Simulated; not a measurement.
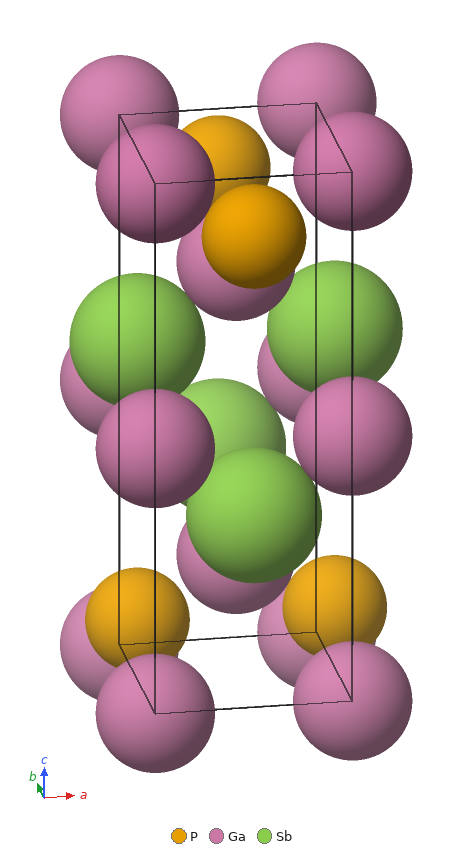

Shown here is a space-filling view of the crystal, taken from a general direction. Lines trace the edges of the conventional unit cell.

Ga2SbP, space group P-4m2 (No. 115), a = 4.10 Å, b = 4.10 Å, c = 11.56 Å, α = 90.00°, β = 90.00°, γ = 90.00°.

Results below were computed with an electronic-structure code, difference of finished runs, DFT, r2SCAN, plane waves, PAW; the settings were a 500 eV plane-wave basis.

### Metal or not?

A semiconductor at this level, with a gap of 0.63 eV.

Starting structure: a structure type filled with these elements by a generator (whether the compound takes this form wasn't checked). Earlier steps of the study may have refined or changed the cell and positions. The program was used for an electronic-structure calculation on it.
